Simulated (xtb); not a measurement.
Run report: C₂H₆ClNSi, energy and gradient calculation

The run: energy and gradient calculation of C₂H₆ClNSi, SMILES C=C(Cl)[SiH2]N. Method and program: GFN1-xTB (xtb 6.7.1).

The geometry comes from this level: GFN2-xTB.

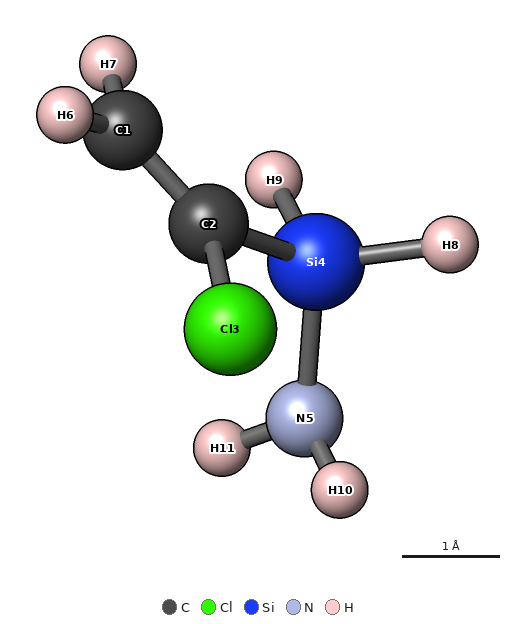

Figure 1. The structure (ball-and-stick view, seen at a tilt; atoms are numbered from 1 in the order of the input). Bond lengths as drawn: C–C 1.32 Å, C–Cl 1.74 Å, C–H 1.08 Å, C–Si 1.91 Å, H–N 1.01 Å, H–Si 1.46 Å and N–Si 1.72 Å.

Input (mol.coord):
```
$coord
      3.875866076130      0.114592992197      0.714070810712  c
      1.544681031530      0.988723605665      0.514005505898  c
      1.107833043301      4.206227997237     -0.058638201647  cl
     -1.542262182091     -0.855157763177      0.753641675762  si
     -3.521447941456     -0.470976442040     -1.794559516990  n
      5.534932229984      1.286468853861      0.551384288643  h
      4.178354536899     -1.864725047997      1.069452705709  h
     -2.919135533754      0.106523861645      2.942360267826  h
     -0.885620148306     -3.534487051716      0.843309180375  h
     -4.357916313261      1.220781973769     -2.054226783774  h
     -3.015303696237     -1.197954082184     -3.480799932516  h
$end
```

Run on 1 thread of Arm Neoverse V1, 24 GiB of memory available, shared host.

Launch command:
```bash
xtb mol.coord --grad --gfn 1 --json --parallel 1 > mol.out 2> xtb.err
```

Log:
```
* xtb version 6.7.1
   ID    Z sym.   atoms
    1    6 c      1, 2
    2   17 cl     3
    3   14 si     4
    4    7 n      5
    5    1 h      6-11

           -------------------------------------------------
          |                Calculation Setup                |
           -------------------------------------------------

          program call               : xtb mol.coord --grad --gfn 1 --json --parallel 1
          coordinate file            : mol.coord
          omp threads                :                     1

           -------------------------------------------------
          |                 G F N 1 - x T B                 |
           -------------------------------------------------

      * Hamiltonian:
        H0-scaling (s, p, d)           1.850000    2.250000    2.000000
        zeta-weighting                 0.000000
      * Dispersion:
        s8                             2.400000
        a1                             0.630000
        a2                             5.000000
        s9                             0.000000
      * Repulsion:
        kExp                           1.500000
        rExp                           1.000000
      * Coulomb:
        alpha                          2.000000
        third order                    atomic
        anisotropic                    false
      * Halogen bond correction:
        rad-scale                      1.300000
        damping                        0.440000

          ...................................................
          :                      SETUP                      :
          :.................................................:
          :  # basis functions                  44          :
          :  # atomic orbitals                  42          :
          :  # shells                           24          :
          :  # electrons                        30          :
          :  # halogen bonds                     1          :
          :  max. iterations                   250          :
          :  Hamiltonian                  GFN1-xTB          :
          :  restarted?                      false          :
          :  GBSA solvation                  false          :
          :  PC potential                    false          :
          :  electronic temp.          300.0000000     K    :
          :  accuracy                    1.0000000          :
          :  -> integral cutoff          0.2500000E+02      :
          :  -> integral neglect         0.1000000E-07      :
          :  -> SCF convergence          0.1000000E-05 Eh   :
          :  -> wf. convergence          0.2000000E-04 e    :
          :  Broyden damping             0.4000000          :
          :  net charge                          0          :
          :  unpaired electrons                  0          :
          ...................................................

 iter      E             dE          RMSdq      gap      omega  full diag
   1    -16.9334210 -0.169334E+02  0.724E+00    4.17       0.0  T
   2    -16.9578199 -0.243989E-01  0.436E+00    4.31       1.0  T
   3    -16.9567666  0.105328E-02  0.888E-01    4.24       1.0  T
   4    -16.9596914 -0.292481E-02  0.159E-01    4.30       1.0  T
   5    -16.9598037 -0.112247E-03  0.328E-02    4.30       1.0  T
   6    -16.9598084 -0.470919E-05  0.849E-03    4.29       3.6  T
   7    -16.9598087 -0.259346E-06  0.142E-03    4.30      21.3  T
   8    -16.9598087 -0.618803E-08  0.318E-04    4.30      94.8  T
   9    -16.9598087 -0.323322E-09  0.571E-05    4.30     528.4  T
  10    -16.9598087 -0.241940E-11  0.109E-05    4.30    2776.0  T

   *** convergence criteria satisfied after 10 iterations ***

         #    Occupation            Energy/Eh            Energy/eV
      -------------------------------------------------------------
         1        2.0000           -0.9001251             -24.4937
       ...           ...                  ...                  ...
         9        2.0000           -0.4969782             -13.5235
        10        2.0000           -0.4886690             -13.2974
        11        2.0000           -0.4681282             -12.7384
        12        2.0000           -0.4622261             -12.5778
        13        2.0000           -0.4387142             -11.9380
        14        2.0000           -0.4262141             -11.5979
        15        2.0000           -0.4203121             -11.4373 (HOMO)
        16                         -0.2624633              -7.1420 (LUMO)
        17                         -0.1790709              -4.8728
        18                         -0.1723826              -4.6908
        19                         -0.1406638              -3.8277
        20                         -0.1213696              -3.3026
       ...                                ...                  ...
        42                          1.3788554              37.5206
      -------------------------------------------------------------
                  HL-Gap            0.1578488 Eh            4.2953 eV
             Fermi-level           -0.3413877 Eh           -9.2896 eV

 SCC (total)                   0 d,  0 h,  0 min,  0.010 sec
 SCC setup                      ...        0 min,  0.000 sec (  0.841%)
 Dispersion                     ...        0 min,  0.000 sec (  0.388%)
 classical contributions        ...        0 min,  0.000 sec (  0.129%)
 integral evaluation            ...        0 min,  0.002 sec ( 22.958%)
 iterations                     ...        0 min,  0.003 sec ( 33.842%)
 molecular gradient             ...        0 min,  0.004 sec ( 40.015%)
 printout                       ...        0 min,  0.000 sec (  1.676%)

         :::::::::::::::::::::::::::::::::::::::::::::::::::::
         ::                     SUMMARY                     ::
         :::::::::::::::::::::::::::::::::::::::::::::::::::::
         :: total energy             -16.787626161359 Eh    ::
         :: gradient norm              0.025324179007 Eh/a0 ::
         :: HOMO-LUMO gap              4.295285489790 eV    ::
         ::.................................................::
         :: SCC energy               -16.959808664144 Eh    ::
         :: -> electrostatic           0.019388603320 Eh    ::
         :: repulsion energy           0.176552411046 Eh    ::
         :: dispersion energy         -0.004369908261 Eh    ::
         :: halogen bond corr.         0.000000000000 Eh    ::
         :: add. restraining           0.000000000000 Eh    ::
         :: total charge              -0.000000000000 e     ::
         :::::::::::::::::::::::::::::::::::::::::::::::::::::

           -------------------------------------------------
          |                Property Printout                |
           -------------------------------------------------

    * Orbital Energies and Occupations

         #    Occupation            Energy/Eh            Energy/eV
      -------------------------------------------------------------
         1        2.0000           -0.9001251             -24.4937
       ...           ...                  ...                  ...
         3        2.0000           -0.6454852             -17.5645
         4        2.0000           -0.6142352             -16.7142
         5        2.0000           -0.5777334             -15.7209
         6        2.0000           -0.5555108             -15.1162
         7        2.0000           -0.5445099             -14.8169
         8        2.0000           -0.5176285             -14.0854
         9        2.0000           -0.4969782             -13.5235
        10        2.0000           -0.4886690             -13.2974
        11        2.0000           -0.4681282             -12.7384
        12        2.0000           -0.4622261             -12.5778
        13        2.0000           -0.4387142             -11.9380
        14        2.0000           -0.4262141             -11.5979
        15        2.0000           -0.4203121             -11.4373 (HOMO)
        16                         -0.2624633              -7.1420 (LUMO)
        17                         -0.1790709              -4.8728
        18                         -0.1723826              -4.6908
        19                         -0.1406638              -3.8277
        20                         -0.1213696              -3.3026
        21                         -0.1099585              -2.9921
        22                         -0.1054764              -2.8702
        23                         -0.0721353              -1.9629
        24                         -0.0653022              -1.7770
        25                         -0.0532330              -1.4485
        26                         -0.0390815              -1.0635
       ...                                ...                  ...
        42                          1.3788554              37.5206
      -------------------------------------------------------------
                  HL-Gap            0.1578488 Eh            4.2953 eV
             Fermi-level           -0.3413877 Eh           -9.2896 eV

  Mulliken/CM5 charges         n(s)   n(p)   n(d)
     1     -0.08104 -0.17723   1.051  3.030  0.000
     2      0.02955  0.05352   1.126  2.844  0.000
     3     -0.13255 -0.13011   1.945  5.199 -0.011
     4      0.28770  0.09895   1.207  1.777  0.728
     5     -0.48791 -0.90572   1.434  4.054  0.000
     6      0.03655  0.09090   0.963  0.000  0.000
     7      0.03888  0.09423   0.961  0.000  0.000
     8     -0.06235  0.02754   1.062  0.000  0.000
     9     -0.06734  0.02232   1.067  0.000  0.000
    10      0.22056  0.41422   0.779  0.000  0.000
    11      0.21796  0.41138   0.782  0.000  0.000

Wiberg/Mayer (AO) data.
largest (>0.10) Wiberg bond orders for each atom

 ---------------------------------------------------------------------------
     #   Z sym  total        # sym  WBO       # sym  WBO       # sym  WBO
 ---------------------------------------------------------------------------
     1   6      3.997 --     2      1.882     6      0.974     7      0.968
     2   6      3.861 --     1      1.882     4      0.980     3      0.937
     3  17      1.148 --     2      0.937
     4  14      4.469 --     5      1.341     2      0.980     8      0.933
                             9      0.933
     5   7      3.208 --     4      1.341    11      0.906    10      0.904
     6   1      1.008 --     1      0.974
     7   1      1.007 --     1      0.968
     8   1      0.991 --     4      0.933
     9   1      0.990 --     4      0.933
    10   1      0.954 --     5      0.904
    11   1      0.954 --     5      0.906
 ---------------------------------------------------------------------------

Topologies differ in total number of bonds
Writing topology from bond orders to xtbtopo.mol

 dipole moment from electron density (au)
     X       Y       Z
   0.0337  -0.2105  -0.5717  total (Debye):    1.551

           -------------------------------------------------
          | TOTAL ENERGY              -16.787626161359 Eh   |
          | GRADIENT NORM               0.025324179007 Eh/α |
          | HOMO-LUMO GAP               4.295285489790 eV   |
           -------------------------------------------------

------------------------------------------------------------------------
------------------------------------------------------------------------
 total:
 *  cpu-time:     0 d,  0 h,  0 min,  0.017 sec
 * ratio c/w:     0.999 speedup
 SCF:
 *  cpu-time:     0 d,  0 h,  0 min,  0.010 sec
 * ratio c/w:     0.998 speedup
```

Standard error:
```
normal termination of xtb
```

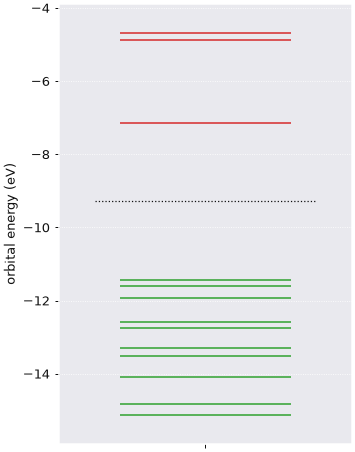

Figure 2. Orbital energies near the frontier; the dotted line parts filled from empty levels, and levels within 0.02 eV of each other stand side by side. Highest filled −11.44 eV, lowest empty −7.14 eV, 4.30 eV apart.

Summary:

```tsv
quantity	value
outcome	converged
electrons treated	30
total energy	−16.787626 hartree
dispersion energy	−0.004370 hartree
basis functions	44
largest force	0.710 eV/Å
HOMO	−11.44 eV
LUMO	−7.14 eV
dipole moment	1.55 D
peak memory	0.073 GiB
```
